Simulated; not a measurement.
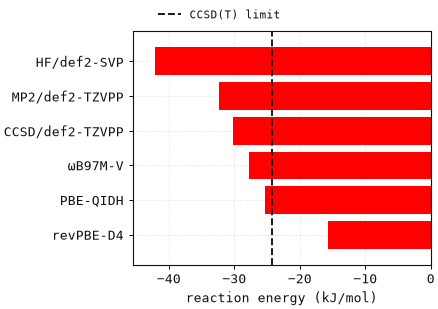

Electronic reaction energy of BGeNH₆ (N[BH][GeH3]) + BH₃O (BO) → BGeH₅O (B[O][GeH3]) + BNH₄ (BN) (SMILES in brackets) at several levels (functionals in def2-TZVPP unless a basis is named), isolated molecules at PBE0-D4 triple-zeta geometries, minima by their frequencies, no zero-point or thermal terms. The line is frozen-core CCSD(T) at the basis limit (MP2 extrapolated from triple and quadruple zeta, plus CCSD(T) less MP2 in a smaller set). PBE-QIDH holds a correlation term that converges slowly with the basis, so part of the distance to the limit is basis error. No dispersion term is added to PBE-QIDH. The distance of HF/def2-SVP, MP2/def2-TZVPP and CCSD/def2-TZVPP to the limit includes basis error. The limit lies 4.4 kJ/mol from CCSD(T)/def2-TZVPP, so the line itself is uncertain by a part of that.

Which level comes closest to the line (CCSD(T) limit), and which misses most?

Answer. Closest PBE-QIDH (−25.2 kJ/mol), against −24.2 kJ/mol; farthest HF/def2-SVP (−42.2 kJ/mol).

What range do the values span, the line included?

Answer. From −42.2 kJ/mol (HF/def2-SVP) to −15.6 kJ/mol (revPBE-D4).

Note: no scalar relativity up to krypton; outer-core shells are correlated without core-valence functions, which makes the correlated values less sure.
